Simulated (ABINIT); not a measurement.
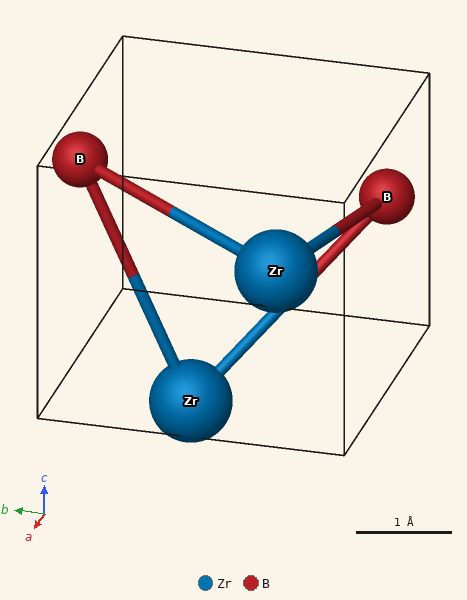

The structure as given in the input (ball-and-stick view of the cell of the calculation, seen at an oblique angle). An atom can appear more than once, as a periodic image.

Run report: ZrB, phonons q calculation (part 1 of 2)

- system: ZrB (Pmm2, 2 atoms in the cell)
- method: Kohn-Sham DFT of a periodic cell, PBE with D2, SG15 NC PBE v1.2, no spin polarisation (ABINIT 10.8.3)

The structure was built on a prototype by a generator; it need not be a known phase.

**Input**
```
# Datasets
ndtset 2

# Pseudopotentials
pp_dirpath "./"
pseudos "Zr_ONCV_PBE-1.2.upf, B_ONCV_PBE-1.2.upf"

# Structure
acell 3*1.0
rprim
     6.2479786013     0.0000000000     0.0000000000
     0.0000000000     6.3397323635     0.0000000000
     0.0000000000     0.0000000000     5.5621113860
ntypat 2
znucl 40 5
natom 2
typat 1 2
chkprim 0
chksymtnons 0
tolsym 1.0e-6
xred
            0.0            1/2   0.1430201400
            1/2            0.0   0.7684669200

# Plane-wave basis
ecut 22.0

# k points
ngkpt 6 6 8
nshiftk 1
shiftk 0.5 0.5 0.5

# Exchange and correlation
ixc 11
vdw_xc 5

# Bands and occupations
nband 16
occopt 3
tsmear 0.05 eV

# SCF cycle
nstep 80

# Output
prteig 0
prtebands 0
prtwf 0
prtden 0
prtpot 0

# Dataset 1: ground state
kptopt1 1
tolvrs1 1.0e-15
prtwf1 1
tolwfr1 1.0e-14
nbdbuf1 4
nline1 6

# Dataset 2: atomic displacements at q = 0.5 0.0 0.5
rfphon2 1
rfatpol2 1 2
rfdir2 1 1 1
getwfk2 1
kptopt2 3
nqpt2 1
qpt2 1/2 0.0 1/2
tolvrs2 1.0e-8
```

Run on 1 thread of Arm Neoverse V1, 24 GiB of memory available, shared host.

Run as:
```bash
abinit run.abi > log 2>&1
```

**What the program printed**
```
.Version 10.8.3 of ABINIT
 DATASET    1 : space group Pm m 2 (# 25); Bravais oP (primitive ortho.)
================================================================================
 Values of the parameters that define the memory need for DATASET  1.
     intxc =       0    ionmov =       0      iscf =       7    lmnmax =       6
     lnmax =       6     mgfft =      30  mpssoang =       3    mqgrid =    3001
     natom =       2  nloc_mem =       1    nspden =       1   nspinor =       1
    nsppol =       1      nsym =       4    n1xccc =       0    ntypat =       2
    occopt =       3   xclevel =       2
       mpw =        1103          nfft =       21600          nkpt =          36
================================================================================
================================================================================

 DATASET    2 : space group Pm m 2 (# 25); Bravais oP (primitive ortho.)
================================================================================
 Values of the parameters that define the memory need for DATASET  2 (RF).
     intxc =       0      iscf =       7    lmnmax =       6     lnmax =       6
     mgfft =      30  mpssoang =       3    mqgrid =    3001     natom =       2
  nloc_mem =       1    nspden =       1   nspinor =       1    nsppol =       1
      nsym =       4    n1xccc =       0    ntypat =       2    occopt =       3
   xclevel =       2
      nfft =       21600          nkpt =         288
================================================================================
================================================================================

--------------------------------------------------------------------------------
------------- Echo of variables that govern the present computation ------------
--------------------------------------------------------------------------------
 -outvars: echo values of preprocessed input variables --------
            acell      1.0000000000E+00  1.0000000000E+00  1.0000000000E+00 Bohr
              amu      9.12240000E+01  1.08110000E+01
          chkprim           0
      chksymtnons           0
             ecut      2.20000000E+01 Hartree
           getwfk1          0
           getwfk2          1
              ixc          11
           jdtset        1    2
                       outvar_i_n : Printing only first  50 k-points.
           kptopt1          1
           kptopt2          3
         kptrlatt        6    0    0      0    6    0      0    0    8
          kptrlen      3.74878716E+01
            natom           2
            nband1         16
            nband2         16
           nbdbuf1          4
           nbdbuf2          2
           ndtset           2
            ngfft          30      30      24
             nkpt1         36
             nkpt2        288
            nline1          6
            nline2          4
             nqpt1          0
             nqpt2          1
            nstep          80
             nsym           4
           ntypat           2
                       prtocc : prtvol=0, do not print more k-points.
           occopt           3
        optdriver1          0
        optdriver2          1
           prtden           0
        prtebands           0
           prteig           0
            prtwf1          1
            prtwf2          0
              qpt1     0.00000000E+00  0.00000000E+00  0.00000000E+00
              qpt2     5.00000000E-01  0.00000000E+00  5.00000000E-01
           rfphon1          0
           rfphon2          1
            rprim      6.2479786013E+00  0.0000000000E+00  0.0000000000E+00
                       0.0000000000E+00  6.3397323635E+00  0.0000000000E+00
                       0.0000000000E+00  0.0000000000E+00  5.5621113860E+00
           shiftk      5.00000000E-01  5.00000000E-01  5.00000000E-01
          spgroup          25
           tolsym      1.00000000E-06
           tolvrs1     1.00000000E-15
           tolvrs2     1.00000000E-08
           tolwfr1     1.00000000E-14
           tolwfr2     0.00000000E+00
           tsmear      1.83746611E-03 Hartree
            typat      1  2
           vdw_xc           5
                       outvars : Printing only first  50 k-points.
           xangst      0.0000000000E+00  1.6774209439E+00  4.2095726900E-01
                       1.6531439439E+00  0.0000000000E+00  2.2618614131E+00
            xcart      0.0000000000E+00  3.1698661817E+00  7.9549394912E-01
                       3.1239893006E+00  0.0000000000E+00  4.2742986055E+00
             xred      0.0000000000E+00  5.0000000000E-01  1.4302014000E-01
                       5.0000000000E-01  0.0000000000E+00  7.6846692000E-01
            znucl       40.00000    5.00000

================================================================================

 chkinp: Checking input parameters for consistency, jdtset=   1.

 chkinp: Checking input parameters for consistency, jdtset=   2.

================================================================================
== DATASET  1 ==================================================================

--- !DatasetInfo
iteration_state: {dtset: 1, }
dimensions: {natom: 2, nkpt: 36, mband: 16, nsppol: 1, nspinor: 1, nspden: 1, mpw: 1103, }
cutoff_energies: {ecut:  22.0, pawecutdg:  -1.0, }
electrons: {nelect:   1.50000000E+01, charge:   0.00000000E+00, occopt:   3.00000000E+00, tsmear:   1.83746611E-03, }
meta: {optdriver: 0, ionmov: 0, optcell: 0, iscf: 7, paral_kgb: 0, }
...

 Exchange-correlation functional for the present dataset will be:
  GGA: Perdew-Burke-Ernzerhof functional - ixc=11
  J.P.Perdew, K.Burke, M.Ernzerhof, PRL 77, 3865 (1996)

 Real(R)+Recip(G) space primitive vectors, cartesian coordinates (Bohr,Bohr^-1):
 R(1)=  6.2479786  0.0000000  0.0000000  G(1)=  0.1600518  0.0000000  0.0000000
 R(2)=  0.0000000  6.3397324  0.0000000  G(2)=  0.0000000  0.1577354  0.0000000
 R(3)=  0.0000000  0.0000000  5.5621114  G(3)=  0.0000000  0.0000000  0.1797878
 Unit cell volume ucvol=  2.2031808E+02 bohr^3
 Angles (23,13,12)=  9.00000000E+01  9.00000000E+01  9.00000000E+01 degrees

 getcut: wavevector=  0.0000  0.0000  0.0000  ngfft=  30  30  24
         ecut(hartree)=     22.000   => boxcut(ratio)=   2.04360

--- Pseudopotential description ------------------------------------------------
- pspini: atom type   1  psp file is ./Zr_ONCV_PBE-1.2.upf
  40.00000  12.00000  150105                  znucl, zion, pspdat
12 -101130 2 -1 602                           pspcod,pspxc,lmax,lloc,mmax
     nproj     2     2     2

- pspini: atom type   2  psp file is ./B_ONCV_PBE-1.2.upf
   5.00000   3.00000  150105                  znucl, zion, pspdat
12 -101130 1 -1 602                           pspcod,pspxc,lmax,lloc,mmax
     nproj     2     2     0

   3.31575899E+02                                ecore*ucvol(ha*bohr**3)
--------------------------------------------------------------------------------

================================================================================

--- !BeginCycle
iteration_state: {dtset: 1, }
solver: {iscf: 7, nstep: 80, nline: 6, wfoptalg: 0, }
tolerances: {tolwfr: 1.00E-14, tolvrs: 1.00E-15, }
...

     iter   Etot(hartree)      deltaE(h)  residm     vres2
 ETOT  1  -50.224706219025    -5.022E+01 2.809E-02 1.058E+02
 ETOT  2  -50.237620988266    -1.291E-02 6.439E-06 1.229E+02
 ETOT  3  -50.283140214578    -4.552E-02 6.590E-04 3.769E-02
 ETOT  4  -50.283152782316    -1.257E-05 2.904E-07 2.515E-03
 ETOT  5  -50.283153643421    -8.611E-07 4.638E-08 7.428E-05
 ETOT  6  -50.283153675355    -3.193E-08 3.171E-09 1.280E-06
 ETOT  7  -50.283153675742    -3.864E-10 4.795E-11 5.396E-08
 ETOT  8  -50.283153675767    -2.505E-11 5.351E-12 9.194E-10
 ETOT  9  -50.283153675767    -1.350E-13 2.891E-14 1.046E-10
 ETOT 10  -50.283153675767    -7.105E-14 7.194E-15 2.828E-12
 ETOT 11  -50.283153675767    -3.553E-13 6.747E-15 1.592E-14
 ETOT 12  -50.283153675766     7.248E-13 6.743E-15 3.528E-16

 At SCF step   12  max residual=  6.74E-15 < tolwfr=  1.00E-14 AND vres2   =  3.53E-16 < tolvrs=  1.00E-15 =>converged.

 Cartesian components of stress tensor (hartree/bohr^3)
  sigma(1 1)=  6.12716903E-04  sigma(3 2)=  0.00000000E+00
  sigma(2 2)=  5.89273465E-04  sigma(3 1)=  0.00000000E+00
  sigma(3 3)=  6.11175832E-04  sigma(2 1)=  0.00000000E+00

--- !ResultsGS
iteration_state: {dtset: 1, }
comment   : Summary of ground state results
lattice_vectors:
- [  6.2479786,   0.0000000,   0.0000000, ]
- [  0.0000000,   6.3397324,   0.0000000, ]
- [  0.0000000,   0.0000000,   5.5621114, ]
lattice_lengths: [   6.24798,    6.33973,    5.56211, ]
lattice_angles: [ 90.000,  90.000,  90.000, ] # degrees, (23, 13, 12)
lattice_volume:   2.2031808E+02
convergence: {deltae:  7.248E-13, res2:  3.528E-16, residm:  6.743E-15, diffor: null, }
etotal    :  -5.02831537E+01
entropy   :   0.00000000E+00
fermie    :   3.34577060E-01
cartesian_stress_tensor: # hartree/bohr^3
- [  6.12716903E-04,   0.00000000E+00,   0.00000000E+00, ]
- [  0.00000000E+00,   5.89273465E-04,   0.00000000E+00, ]
- [  0.00000000E+00,   0.00000000E+00,   6.11175832E-04, ]
pressure_GPa:  -1.7782E+01
xred      :
- [  0.0000E+00,   5.0000E-01,   1.4302E-01, Zr]
- [  5.0000E-01,   0.0000E+00,   7.6847E-01,  B]
cartesian_forces: # hartree/bohr
- [ -0.00000000E+00,  -0.00000000E+00,   1.65206528E-04, ]
- [ -0.00000000E+00,  -0.00000000E+00,  -1.65206528E-04, ]
force_length_stats: {min:   1.65206528E-04, max:   1.65206528E-04, mean:   1.65206528E-04, }
...

 Integrated electronic density in atomic spheres:
 ------------------------------------------------
 Atom  Sphere_radius  Integrated_density
    1        2.00000          8.38947940
    2        2.00000          2.09403442
================================================================================

 ----iterations are completed or convergence reached----

 Mean square residual over all n,k,spin=   17.061E-16; max=  67.428E-16
 reduced coordinates (array xred) for    2 atoms
       0.000000000000      0.500000000000      0.143020140000
       0.500000000000      0.000000000000      0.768466920000
 rms dE/dt=  5.3056E-04; max dE/dt=  9.0843E-04; dE/dt below (all hartree)
    1       0.000000000000      0.000000000000     -0.000929366566
    2       0.000000000000      0.000000000000      0.000908427652

 cartesian coordinates (angstrom) at end:
    1      0.00000000000000     1.67742094385623     0.42095726900065
    2      1.65314394388727     0.00000000000000     2.26186141308867

 cartesian forces (hartree/bohr) at end:
    1     -0.00000000000000    -0.00000000000000     0.00016520652770
    2     -0.00000000000000    -0.00000000000000    -0.00016520652770
 frms,max,avg= 9.5382033E-05 1.6520653E-04   0.000E+00  0.000E+00  1.882E-06 h/b

 cartesian forces (eV/Angstrom) at end:
    1     -0.00000000000000    -0.00000000000000     0.00849526122078
    2     -0.00000000000000    -0.00000000000000    -0.00849526122078
 frms,max,avg= 4.9047414E-03 8.4952612E-03   0.000E+00  0.000E+00  9.679E-05 e/A
 length scales=  1.000000000000  1.000000000000  1.000000000000 bohr
              =  0.529177210544  0.529177210544  0.529177210544 angstroms
 Fermi (or HOMO) energy (hartree) =   0.33458   Average Vxc (hartree)=  -0.40520
 Eigenvalues (hartree) for nkpt=  36  k points:
 kpt#   1, nband= 16, wtk=  0.02778, kpt=  0.0833  0.0833  0.0625 (reduced coord)
  -1.46226   -0.64947   -0.64894   -0.63536    0.01909    0.27431    0.28169    0.35535
   0.39613    0.45399    0.48280    0.50162    0.53007    0.64344    0.79169    0.83633
      occupation numbers for kpt#   1
   2.00000    2.00000    2.00000    2.00000    2.00000    2.00000    2.00000    0.00002
   0.00000    0.00000    0.00000    0.00000    0.00000    0.00000    0.00000    0.00000
 prteigrs : prtvol=0 or 1, do not print more k-points.

--- !EnergyTerms
iteration_state     : {dtset: 1, }
comment             : Components of total free energy in Hartree
kinetic             :  1.55665608394968E+01
hartree             :  8.03297890982899E+00
xc                  : -6.88968672640774E+00
Ewald energy        : -4.05001097247881E+01
psp_core            :  1.50498723314643E+00
local_psp           : -3.43390677709675E+01
non_local_psp       :  6.36936875334145E+00
VdWaals_dft_d       : -2.74247335432186E-02
internal            : -5.02823932198929E+01
'-kT*entropy'       : -7.60455873567009E-04
total_energy        : -5.02831536757664E+01
total_energy_eV     : -1.36827431633730E+03
band_energy         : -5.30818070391719E+00
...

 Cartesian components of stress tensor (hartree/bohr^3)
  sigma(1 1)=  6.12716903E-04  sigma(3 2)=  0.00000000E+00
  sigma(2 2)=  5.89273465E-04  sigma(3 1)=  0.00000000E+00
  sigma(3 3)=  6.11175832E-04  sigma(2 1)=  0.00000000E+00

-Cartesian components of stress tensor (GPa)         [Pressure= -1.7782E+01 GPa]
- sigma(1 1)=  1.80267537E+01  sigma(3 2)=  0.00000000E+00
- sigma(2 2)=  1.73370239E+01  sigma(3 1)=  0.00000000E+00
- sigma(3 3)=  1.79814138E+01  sigma(2 1)=  0.00000000E+00

================================================================================
== DATASET  2 ==================================================================
```

The ABINIT run behind this took 7.4 min on one thread of Arm Neoverse V1. The machine was shared, so the time is rough.
